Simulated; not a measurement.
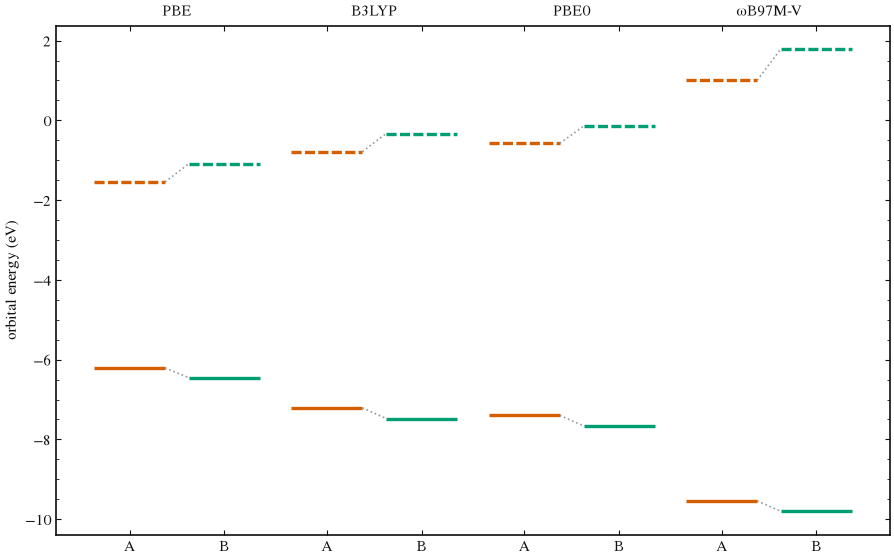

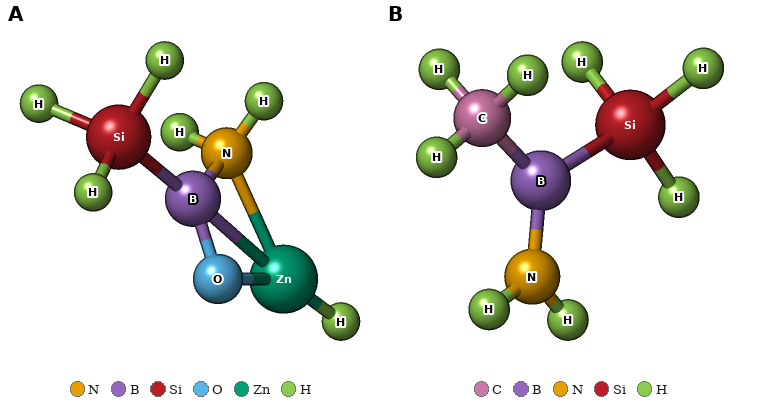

One change: A, ZnBSiNH₆O (SMILES NB([SiH3])[O][ZnH]), becomes B, CH₈BNSi (SMILES CB(N)[SiH3]). ZnHO (bound through O) on B is replaced by CH₃. HOMO (solid) and LUMO (dashed) computed in def2-TZVPP at PBE0-D4/def2-TZVP geometries, both minima by their frequencies, gas phase. Empty levels above zero depend strongly on the basis.

### What does the change do to HOMO and LUMO?

PBE: the HOMO falls by 0.24 eV, the LUMO rises by 0.46 eV, and the separation goes from 4.66 to 5.36 eV. B3LYP: the HOMO falls by 0.27 eV, the LUMO rises by 0.45 eV, and the separation goes from 6.43 to 7.15 eV. PBE0: the HOMO falls by 0.26 eV, the LUMO rises by 0.43 eV, and the separation goes from 6.82 to 7.51 eV. ωB97M-V: the HOMO falls by 0.27 eV, the LUMO rises by 0.79 eV, and the separation goes from 10.54 to 11.60 eV.

### Do the functionals agree on the effect?

They agree on the direction for both levels; the HOMO shift lies between −0.27 and −0.24 eV and the LUMO shift between 0.43 and 0.79 eV, while the separations themselves differ by up to 6.2 eV between functionals.

Note: one conformer of each flexible molecule.
